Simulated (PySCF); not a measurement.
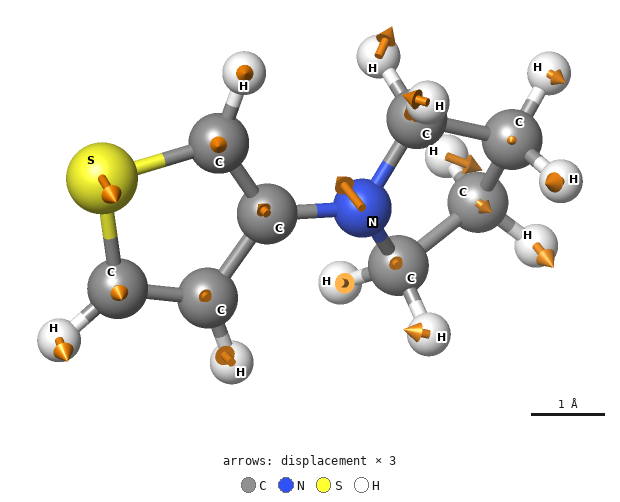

This is a relaxation of C$_{8}$H$_{11}$NS. The starting structure is drawn; orange arrows show the displacements, 3 times their true length. The two geometries are superimposed by the best rigid fit.

A ball-and-stick model, seen at a tilt.

The start comes from GFN2-xTB.

Method: PBE0-D3(BJ)/def2-SVP geometry optimisation, gas phase in PySCF 2.14.0, density-fitted response routines. 

> Describe the change and its energy.

The largest move after the best rigid fit is that of the N atom, 0.28 Å. Largest moves by element: N 0.28 Å, S 0.23 Å, H 0.18 Å, C 0.12 Å. Some distances before and after: C–C 1.369 → 1.385 Å, C–H 1.075 → 1.090 Å, C–C 1.354 → 1.368 Å, C–H 1.088 → 1.099 Å. Among the angles between lasting bonds that change: C–N–C 121.7° → 124.0°, N–C–H 109.6° → 111.8°, C–N–C 111.4° → 113.4°. The energy falls by 1.69 kcal/mol in 10 geometry steps. The largest force component goes from 0.68 to 0.021 eV/Å.

Time and hardware: the PBE0-D3(BJ)/def2-SVP geometry optimisation behind this (21 atoms in its input) took 8.7 min (wall time) on one thread (processor not recorded).
